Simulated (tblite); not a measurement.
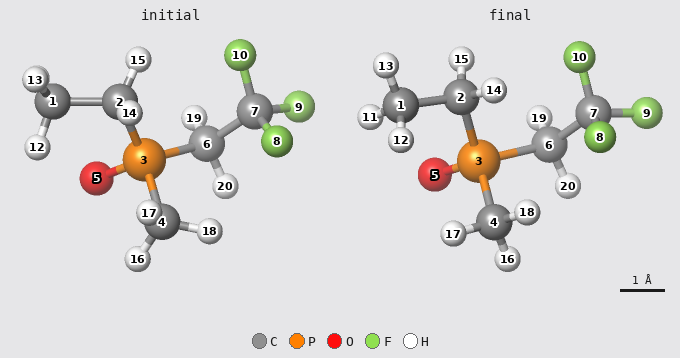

The structure of C5H10F3OP before (left) and after (right) a relaxation, at one scale.

The picture is a ball-and-stick view, seen at a tilt.

These are results of GFN2-xTB geometry optimisation, gas phase in tblite, not measurements. 

**What changed between the two?**

Over 106 geometry steps the energy falls by 72.8 kJ/mol. The atom that moves furthest after the best rigid fit is H12 (1.30 Å). By element the largest moves are H 1.30 Å, F 0.55 Å, C 0.46 Å, O 0.35 Å, P 0.28 Å. Some distances before and after: C2–P3 1.768 → 1.839 Å, P3–C6 1.810 → 1.867 Å, C7–F9 1.399 → 1.343 Å, C2–H14 1.130 → 1.089 Å. Among the angles between lasting bonds that change: C2–P3–C6 115.6° → 106.2°, C1–C2–H14 103.4° → 111.4°, C6–C7–F9 105.0° → 112.3°. Groups turn about P3–C4 by about 55°, C2–P3 by about 40°, C1–C2 by about 25°.

The GFN2-xTB geometry optimisation behind this (20 atoms in its input) took 0.92 s of wall time on one thread of Arm Neoverse V1, with a peak memory of 0.18 GiB. The host was shared, so the time is rough.
